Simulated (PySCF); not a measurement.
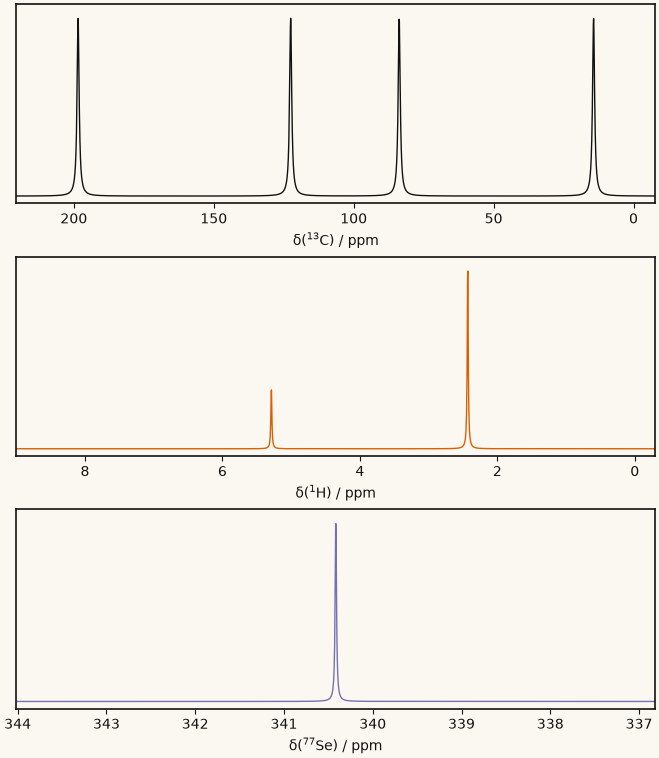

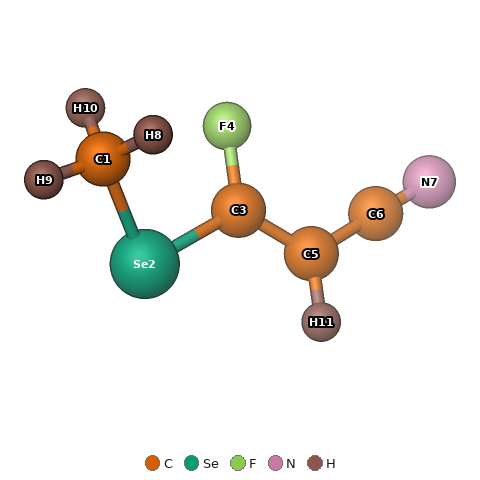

Spectrum and numbered structure of C₄H₄FNSe, SMILES C[Se]/C(F)=C/C#N. GIAO shifts, PBE0/pcSseg-1 (IEF-PCM methanol) with PySCF 2.14.0, at a PBE0-D3(BJ)/def2-SVP geometry (no frequency check), against TMS for ¹³C, TMS for ¹H and Me₂Se for ⁷⁷Se computed at the same level. fully decoupled, line heights follow the number of nuclei, widths are arbitrary (no quadrupolar broadening); values of one conformer, averaged over methyl-type rotors and exact or near symmetry; other conformers aren't averaged in.

Q: Assign the ¹³C signals to the numbered atoms.

A:
```
δ (ppm)  nuclei  atoms
  198.5       1     C3
  122.5       1     C6
   83.7       1     C5
   14.3       1     C1
```

Q: Which atoms give which ¹H line?

A:
| δ (ppm) | nuclei | atoms |
| --- | --- | --- |
| 5.29 | 1 | H11 |
| 2.43 | 3 | H8, H9, H10 |

Q: Where does the ⁷⁷Se line lie?

A: At 340.4 ppm (Se2).

Caveats: relativity, spin-orbit coupling included, is left out, which matters for Se nuclei and their neighbours.

The PBE0/pcSseg-1 NMR shielding run behind this (11 atoms in its input) needed 55 s of wall time on one thread (processor not recorded).
